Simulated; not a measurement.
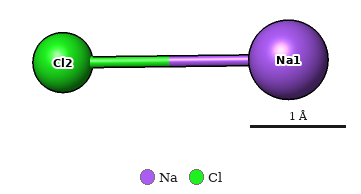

The structure as given in the input (ball-and-stick view, seen at a tilt; atoms are numbered from 1 in the order of the input). Sticks mark near contacts.

## NaCl: single-point calculation

NaCl, computed with B2PLYP/def2-SVP, RKS.

**Input**
```yaml
crystal:
  periodic: [false, false, false]
  atoms:
    - {symbol: Na, position_ang: [0.462020, -2.142290, 0.373140]}
    - {symbol: Cl, position_ang: [1.702730, -0.096700, -0.290330]}
basis:
  gaussian:
    orbitals: def2-SVP
    ghost_atoms: [{symbol: O, position_ang: [-0.983160, -0.844730, 0.347040]}, {symbol: Si, position_ang: [-0.348900, 0.506020, -0.044460]}, {symbol: H, position_ang: [-0.624710, 1.047470, -1.369490]}, {symbol: H, position_ang: [-0.207970, 1.530220, 0.984100]}]
hamiltonian: {xc: {name: B2PLYP}}
correlation: {frozen_orbitals: {Cl: 5, Na: 1}}
```

Machine: 1 thread of Intel Xeon @ 2.70GHz, 189 GiB of memory available, shared host.

Launched with:
```bash
dft run run.yaml --threads 1 --pin off --max-ram 2610MiB --events-out events.jsonl --progress --plain --runs-dir runs
```

**What the program printed**
```
Functional definition: B2PLYP
  name "B2PLYP"
  parameter a = 0.53
  parameter c = 0.27
  exchange = (1 - a)*b88_x + a*exact_x
  correlation = (1 - c)*lyp_c + c*(mp2_os + mp2_ss)
571 factors; integrals over basis functions are off by at most 1.3e-3 eV
mean field evaluation 1: about -16925.6039 eV, gradient 1.8e1 eV
mean field evaluation 2: about -16925.6072 eV, gradient 1.8e1 eV
mean field evaluation 4: about -16926.7345 eV, gradient 4.6e-1 eV
mean field evaluation 8: about -16926.7356 eV, gradient 3.4e-2 eV
mean field evaluation 16: about -16926.7356 eV, gradient 4.5e-6 eV
mean field -16926.73564403 eV, -622.0460615647 hartree, gradient 4.5e-6 eV, S^2 0.000000; 0 other end points of the search recorded, 0 dependent functions left out
6 core orbitals not correlated: weight in the atoms' cores, before any rotation towards them, 1.000 or more for the frozen orbitals, at most 0.000 for the correlated occupied ones
reference -16926.73580397 eV, -622.0460674421 hartree; 8, 8 occupied and 61, 61 virtual orbitals, 571 factors
second order -4.80556088 eV of doubles, -0.00000000 eV of singles
Total energy: -16928.03330540 eV, -622.0937497405 hartree
```

**Summary**

```json
{"quantity": "outcome", "value": "converged"}
{"quantity": "total energy", "value": "−622.093750 hartree"}
{"quantity": "SCF energy", "value": "−622.046067 hartree"}
{"quantity": "basis functions", "value": "75"}
{"quantity": "SCF solution under orbital rotations", "value": "stable"}
{"quantity": "wall time", "value": "2.9 s"}
{"quantity": "peak memory", "value": "0.13 GiB"}
```
